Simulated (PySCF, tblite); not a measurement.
# BeF3GaH2, a complex of two parts: NMR shifts, interaction energy, infrared bands, spin-spin couplings and electronic excitations, part 3 of 3

tblite 0.8.0 and PySCF 2.14.0. Atoms count from 0, parts from 1. The steps go on from the part before.

### 8 Spin-spin couplings: B3LYP/pcSseg-1+pcJ-1

The job: settings as JSON, then the geometry in Å.

```
{"job": {"kind": "j", "xc": "B3LYP", "basis": "pcJ-1"}, "charge": 0, "multiplicity": 1, "parts": [{"atoms": "0-3", "charge": 0, "multiplicity": 1}, {"atoms": "4-6", "charge": 0, "multiplicity": 1}]}
F     -0.773343     1.252751     0.310190
Ga     0.870808     0.504313    -0.393986
F      0.357907    -0.909674    -1.287674
F      0.397915     1.985760    -1.555583
Be    -0.936141     2.349362    -0.806062
H     -1.859770     3.287800    -1.011215
H      2.118856     0.693337     0.474008
```

Level: B3LYP/pcJ-1 Ga:pcSseg-1 indirect spin-spin coupling, non-relativistic, gas phase.

Log:

```text
coarse grid: 33344 points
cycle   1  E = -2240.1790160377  dE = -3.203e-01  |g| = 1.399e+00  |ddm| = 2.458e+00
cycle   2  E = -2239.6828633990  dE =  4.962e-01  |g| = 2.341e+00  |ddm| = 1.833e+00
cycle   3  E = -2240.3808066322  dE = -6.979e-01  |g| = 3.321e-01  |ddm| = 1.315e+00
cycle   4  E = -2240.3949329075  dE = -1.413e-02  |g| = 1.022e-01  |ddm| = 1.953e-01
cycle   5  E = -2240.3960677245  dE = -1.135e-03  |g| = 2.875e-02  |ddm| = 4.693e-02
cycle   6  E = -2240.3961680046  dE = -1.003e-04  |g| = 5.654e-03  |ddm| = 1.387e-02
cycle   7  E = -2240.3961725736  dE = -4.569e-06  |g| = 4.360e-04  |ddm| = 3.136e-03
final grid: 69880 points
cycle   8  E = -2240.3959693130  dE = -2.207e-07  |g| = 6.890e-04  |ddm| = 1.130e-03
cycle   9  E = -2240.3959691704  dE =  1.426e-07  |g| = 1.228e-03  |ddm| = 9.280e-04
cycle  10  E = -2240.3959693838  dE = -2.134e-07  |g| = 5.577e-05  |ddm| = 5.788e-04
cycle  11  E = -2240.3959693842  dE = -3.597e-10  |g| = 2.723e-05  |ddm| = 4.052e-05
converged SCF energy = -2240.3959693842

Indirect spin-spin couplings (Hz)
  i      j    bonds     total        FC       PSO       DSO        SD
  0 F    2 F    2    -35.416   -23.617   -34.697    -1.229    24.127
  0 F    3 F    2   -278.449  -105.889  -181.178     0.790     7.828
  0 F    5 H    2    102.312   101.459     0.397     0.187     0.269
  0 F    6 H    2     79.115    82.662    -0.246    -2.895    -0.406
  2 F    3 F    2    -36.203   -23.199   -35.770    -1.180    23.946
  2 F    5 H    4      1.921     2.471     0.462    -0.997    -0.014
  2 F    6 H    2     61.154    68.340    -1.282    -5.174    -0.730
  3 F    5 H    2    101.480   100.594     0.431     0.176     0.279
  3 F    6 H    2     77.481    81.039    -0.226    -2.928    -0.404
  5 H    6 H    4      2.781     3.714     0.774    -1.707     0.000

== part 1 alone, relaxed ==
coarse grid: 23320 points
cycle   1  E = -2224.0903741368  dE = -3.074e-01  |g| = 1.497e+00  |ddm| = 2.338e+00
cycle   2  E = -2223.3614251844  dE =  7.289e-01  |g| = 2.714e+00  |ddm| = 2.283e+00
cycle   3  E = -2224.3516508745  dE = -9.902e-01  |g| = 2.250e-01  |ddm| = 1.619e+00
cycle   4  E = -2224.3571939874  dE = -5.543e-03  |g| = 9.034e-02  |ddm| = 1.189e-01
cycle   5  E = -2224.3579420752  dE = -7.481e-04  |g| = 5.795e-03  |ddm| = 3.040e-02
cycle   6  E = -2224.3579473791  dE = -5.304e-06  |g| = 4.993e-04  |ddm| = 4.192e-03
final grid: 48104 points
cycle   7  E = -2224.3578056315  dE = -9.113e-08  |g| = 6.746e-04  |ddm| = 6.856e-04
cycle   8  E = -2224.3578055795  dE =  5.203e-08  |g| = 9.546e-04  |ddm| = 6.322e-04
cycle   9  E = -2224.3578056716  dE = -9.212e-08  |g| = 1.423e-04  |ddm| = 4.068e-04
cycle  10  E = -2224.3578056743  dE = -2.707e-09  |g| = 9.936e-06  |ddm| = 6.495e-05
cycle  11  E = -2224.3578056743  dE = -1.819e-11  |g| = 1.331e-06  |ddm| = 5.295e-06
converged SCF energy = -2224.3578056743

Indirect spin-spin couplings (Hz)
  i      j    bonds     total        FC       PSO       DSO        SD
  0 F    2 F    2   -231.375   -58.492  -204.989    -3.254    35.360
  0 F    3 F    2   -231.658   -58.561  -205.117    -3.248    35.268
  2 F    3 F    2   -230.746   -58.343  -204.723    -3.269    35.589

== part 2 alone, relaxed ==
coarse grid: 2304 points
cycle   1  E = -15.9158415632  dE = -1.819e-01  |g| = 1.151e-01  |ddm| = 1.270e+00
cycle   2  E = -15.9205397946  dE = -4.698e-03  |g| = 2.782e-02  |ddm| = 1.764e-01
cycle   3  E = -15.9209110434  dE = -3.712e-04  |g| = 2.963e-03  |ddm| = 4.250e-02
cycle   4  E = -15.9209141548  dE = -3.111e-06  |g| = 4.785e-04  |ddm| = 3.972e-03
final grid: 21776 points
cycle   5  E = -15.9172455926  dE = -1.089e-05  |g| = 7.409e-04  |ddm| = 3.306e-03
cycle   6  E = -15.9172456790  dE = -8.633e-08  |g| = 1.101e-04  |ddm| = 9.075e-04
cycle   7  E = -15.9172456831  dE = -4.148e-09  |g| = 1.308e-05  |ddm| = 1.636e-04
cycle   8  E = -15.9172456832  dE = -7.900e-11  |g| = 1.402e-06  |ddm| = 2.312e-05
converged SCF energy = -15.9172456832

Indirect spin-spin couplings (Hz)
  i      j    bonds     total        FC       PSO       DSO        SD
  1 H    2 H    2     47.291    47.802     1.478    -1.970    -0.019
```

Wall time 23 s (1 thread of Arm Neoverse V1, shared host); peak memory 0.82 GiB.

A choice of the couplings up to four bonds, sorted by the number of bonds; isotopes 19F, 1H:

```tsv
pair	bonds	J (Hz)	Fermi contact (Hz)
F0–F3	2	-278.4	-105.9
F0–H5	2	102.3	101.5
F3–H5	2	101.5	100.6
F0–H6	2	79.1	82.7
F3–H6	2	77.5	81.0
F2–H6	2	61.2	68.3
F2–F3	2	-36.2	-23.2
F0–F2	2	-35.4	-23.6
H5–H6	4	2.8	3.7
F2–H5	4	1.9	2.5
```

The response was solved for the nuclei of F, H alone, so couplings that need other nuclei can be missing.

Quadrupole couplings from the field gradients of the same density:

```tsv
atom	isotope	eQq/h (MHz)	η
Ga1	69Ga	-89.2	0.72
```

### 9 Ultraviolet spectrum: CAM-B3LYP/def2-SVPD

The job: settings as JSON, then the geometry in Å.

```
{"job": {"kind": "uv", "xc": "CAM-B3LYP", "basis": "def2-SVPD", "nstates": 6, "ntriplets": 2}, "charge": 0, "multiplicity": 1, "parts": [{"atoms": "0-3", "charge": 0, "multiplicity": 1}, {"atoms": "4-6", "charge": 0, "multiplicity": 1}]}
F     -0.773343     1.252751     0.310190
Ga     0.870808     0.504313    -0.393986
F      0.357907    -0.909674    -1.287674
F      0.397915     1.985760    -1.555583
Be    -0.936141     2.349362    -0.806062
H     -1.859770     3.287800    -1.011215
H      2.118856     0.693337     0.474008
```

Level: TDDFT CAM-B3LYP/def2-SVPD, vertical, gas phase, core orbitals frozen in the response.

Log:

```text
coarse grid: 33344 points
cycle   1  E = -2239.9471077401  dE = -3.215e-01  |g| = 9.658e-01  |ddm| = 2.929e+00
cycle   2  E = -2239.8224186249  dE =  1.247e-01  |g| = 1.393e+00  |ddm| = 1.696e+00
cycle   3  E = -2240.1033578814  dE = -2.809e-01  |g| = 9.505e-02  |ddm| = 9.578e-01
cycle   4  E = -2240.1044299857  dE = -1.072e-03  |g| = 5.500e-02  |ddm| = 9.977e-02
cycle   5  E = -2240.1049198041  dE = -4.898e-04  |g| = 6.933e-03  |ddm| = 4.128e-02
cycle   6  E = -2240.1049280595  dE = -8.255e-06  |g| = 3.498e-03  |ddm| = 8.547e-03
cycle   7  E = -2240.1049298149  dE = -1.755e-06  |g| = 4.736e-04  |ddm| = 3.133e-03
final grid: 69880 points
cycle   8  E = -2240.1047628169  dE = -1.421e-07  |g| = 4.482e-04  |ddm| = 2.068e-03
cycle   9  E = -2240.1047628115  dE =  5.392e-09  |g| = 5.243e-04  |ddm| = 6.786e-04
cycle  10  E = -2240.1047628388  dE = -2.730e-08  |g| = 3.449e-05  |ddm| = 3.411e-04
cycle  11  E = -2240.1047628390  dE = -1.801e-10  |g| = 2.039e-05  |ddm| = 4.358e-05
converged SCF energy = -2240.1047628390

Static polarisability (au): isotropic 41.103, principal 36.015 41.053 46.242

Singlet excitations
state   eV       nm        f      main configurations
  1   7.5119    165.1   0.13871   H->L+2 0.64, H->L+4 0.21
  2   7.8920    157.1   0.02057   H->L 0.91
  3   8.0111    154.8   0.14800   H->L+1 0.79, H->L+2 0.14
  4   8.7751    141.3   0.05024   H->L+4 0.61, H->L+2 0.15, H-1->L+1 0.08
  5   8.8748    139.7   0.10976   H-1->L 0.79
  6   8.9878    137.9   0.04681   H-1->L+1 0.45, H-3->L+1 0.26, H->L+4 0.09

Triplet excitations (Tamm-Dancoff, eV): 6.4500 7.3668

== part 1 alone, relaxed ==
coarse grid: 23320 points
cycle   1  E = -2223.9250714012  dE = -4.099e-01  |g| = 1.023e+00  |ddm| = 2.645e+00
cycle   2  E = -2223.7427745693  dE =  1.823e-01  |g| = 1.557e+00  |ddm| = 1.856e+00
cycle   3  E = -2224.0983064917  dE = -3.555e-01  |g| = 5.069e-02  |ddm| = 1.076e+00
cycle   4  E = -2224.0985814657  dE = -2.750e-04  |g| = 2.512e-02  |ddm| = 4.199e-02
cycle   5  E = -2224.0986572958  dE = -7.583e-05  |g| = 3.827e-03  |ddm| = 1.419e-02
cycle   6  E = -2224.0986601708  dE = -2.875e-06  |g| = 4.642e-04  |ddm| = 4.503e-03
final grid: 48104 points
cycle   7  E = -2224.0985783194  dE = -2.260e-07  |g| = 3.432e-04  |ddm| = 1.222e-03
cycle   8  E = -2224.0985783284  dE = -9.015e-09  |g| = 3.445e-04  |ddm| = 4.996e-04
cycle   9  E = -2224.0985783398  dE = -1.140e-08  |g| = 3.958e-05  |ddm| = 1.798e-04
cycle  10  E = -2224.0985783402  dE = -3.915e-10  |g| = 2.908e-05  |ddm| = 6.603e-05
converged SCF energy = -2224.0985783402

Static polarisability (au): isotropic 23.866, principal 19.792 25.889 25.918

Singlet excitations
state   eV       nm        f      main configurations
  1   7.5517    164.2   0.00000   H->L 0.96
  2   7.7277    160.4   0.00001   H-3->L 0.95
  3   7.7298    160.4   0.00001   H-4->L 0.95
  4   7.8507    157.9   0.07206   H-1->L 0.91
  5   7.8521    157.9   0.07199   H-2->L 0.91
  6   8.5758    144.6   0.09481   H-5->L 0.96

Triplet excitations (Tamm-Dancoff, eV): 7.1625 7.2178

== part 2 alone, relaxed ==
coarse grid: 2304 points
cycle   1  E = -15.8752535722  dE = -1.781e-01  |g| = 1.042e-01  |ddm| = 1.535e+00
cycle   2  E = -15.8809254927  dE = -5.672e-03  |g| = 1.560e-02  |ddm| = 2.620e-01
cycle   3  E = -15.8811461017  dE = -2.206e-04  |g| = 3.169e-03  |ddm| = 7.732e-02
cycle   4  E = -15.8811521663  dE = -6.065e-06  |g| = 9.802e-05  |ddm| = 1.183e-02
final grid: 21776 points
cycle   5  E = -15.8775052602  dE = -2.608e-06  |g| = 2.305e-04  |ddm| = 7.413e-03
cycle   6  E = -15.8775052985  dE = -3.834e-08  |g| = 4.448e-05  |ddm| = 1.098e-03
cycle   7  E = -15.8775052999  dE = -1.400e-09  |g| = 5.162e-06  |ddm| = 1.796e-04
cycle   8  E = -15.8775053000  dE = -2.695e-11  |g| = 8.575e-07  |ddm| = 1.907e-05
converged SCF energy = -15.8775053000

Static polarisability (au): isotropic 20.180, principal 20.051 20.053 20.437

Singlet excitations
state   eV       nm        f      main configurations
  1   6.2836    197.3   0.00000   H->L+1 0.58, H->L 0.35
  2   6.2839    197.3   0.00000   H->L 0.58, H->L+1 0.35
  3   8.1179    152.7   0.34808   H-1->L 0.51, H-1->L+1 0.47
  4   8.1203    152.7   0.34846   H-1->L+1 0.51, H-1->L 0.47
  5   9.4446    131.3   0.00000   H->L+2 0.99
  6   9.8167    126.3   0.00314   H->L+3 0.88

Triplet excitations (Tamm-Dancoff, eV): 5.7035 5.7036
```

Run time: 18 s. Hardware: 1 thread of Arm Neoverse V1, shared host; peak memory 0.7 GiB.

Frontier orbitals and where they lie:

```tsv
orbital	eV	atoms
HOMO−3	-13.23	F2 76 %, Ga1 10 %, H6 8 %
HOMO−2	-13.06	F2 91 %, Ga1 5 %
HOMO−1	-12.39	F2 35 %, H6 28 %, Ga1 28 %
HOMO	-10.31	H5 51 %, Be4 37 %, F0 4 %
LUMO	0.01	Ga1 43 %, Be4 20 %, H6 14 %
LUMO+1	0.08	Ga1 40 %, H6 20 %, Be4 15 %
LUMO+2	0.45	Be4 54 %, Ga1 20 %, F0 7 %
```

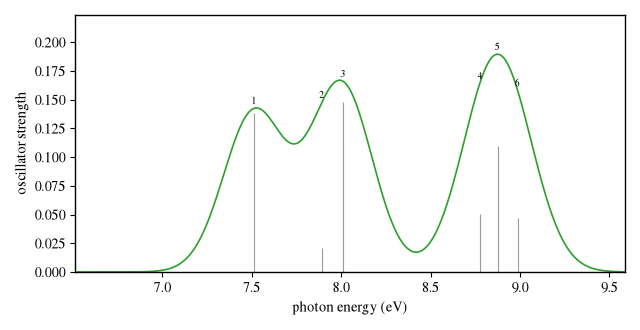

Absorption spectrum from the 6 singlet states computed; above the last one it falls off for lack of states. Lines are broadened to a width of 0.40 eV (Gaussian).

Further results of this job:

```tsv
property	computed
dipole moment (D)	2.94
polarisability (Å³)	6.09
HOMO–LUMO gap (eV)	10.32
−ε(HOMO) (eV)	10.31
```

### 10 Side by side

Energies in kcal/mol, with wall time:

```tsv
run	counterpoise	BSSE	electrostatic	Pauli	orbital	dispersion	time
wB97M-D3(BJ)/def2-TZVPD	-277.6	1.10	-326.8	343.5	-294.0	-1.41	61 s
PBE0-D3(BJ)/def2-TZVPD	-271.3	0.98	-322.7	349.3	-297.8	-1.07	27 s
```

### 11 What came out

This closing draws on all 3 parts.

| quantity | value |
| --- | --- |
| binding energy (GFN2-xTB) | -65.66 kcal/mol |
| point group | Cs |
| rotational constants (main isotopes) | 5.72, 2.79, 2.59 GHz |
| shieldings of H, F, Ga, Be (PBE0/pcSseg-2) | H6 26.0, H5 27.9, F0 318.7, F3 318.9, F2 351.0, Ga1 1650.7, Be4 100.6 ppm |
| interaction energy, counterpoise (wB97M-D3(BJ)/def2-TZVPD) | -277.6 kcal/mol |
| superposition error | 1.10 kcal/mol |
| binding energy (with deformation) | -75.81 kcal/mol |
| strongest single infrared mode (PBE0-D3(BJ)/def2-SVPD) | 790 cm⁻¹ |
| largest coupling of the table (B3LYP/pcSseg-1+pcJ-1) | 2J(F,F) F0–F3, -278.4 Hz |
| lowest singlet (CAM-B3LYP/def2-SVPD) | 7.51 eV (165 nm), f = 0.139 |
| brightest single state of those computed | state 3, 8.01 eV, f = 0.148 |
| lowest triplet | 6.45 eV |
| range of the interaction energy over the runs of this table | -277.6 to -271.3 kcal/mol |

What this shows: Bonds broke on relaxing, so the results belong to the rearranged structure. On relaxing, metal atoms bound new neighbours (F0–Be4, Ga1–H6, F3–Be4). At its xTB geometry the search ends with the contact Ga1···H6 (bond, 1.48 Å); 6 starts can't prove it the lowest minimum. Further contacts there: F3···Be4 (bond, 1.55 Å), F0···Be4 (bond, 1.55 Å). A later relaxation moves these distances. The start of the PBE0/def2-SVPD relaxation was shaken at random by about 0.01 Å, so part of the energy gained, and of the first lengths quoted, undoes that. The optimisation took 10 steps and gained 0.111 eV; among the close pairs (by a distance rule), Be4–H5 changed most, from 1.280 to 1.333 Å. The parts are deformed by 201.8 kcal/mol, far from their own shapes, so the interaction energy overstates the binding by that much, and the relaxed parts may be other isomers. The parts are strongly deformed in the cluster, so the interaction energy holds bonds cut by the partition and is not to be read as the attraction of intact molecules. No mode is imaginary at PBE0-D3(BJ)/def2-SVPD; the softest lies at 122 cm⁻¹. Density functionals describe couplings to fluorine poorly, F–F couplings above all, so those rows are rough. The interaction energy runs from -277.6 (wB97M-D3(BJ)/def2-TZVPD) to -271.3 kcal/mol (PBE0-D3(BJ)/def2-TZVPD). Spin-orbit coupling is left out, which matters for shieldings and couplings at and beside the heavy atoms.
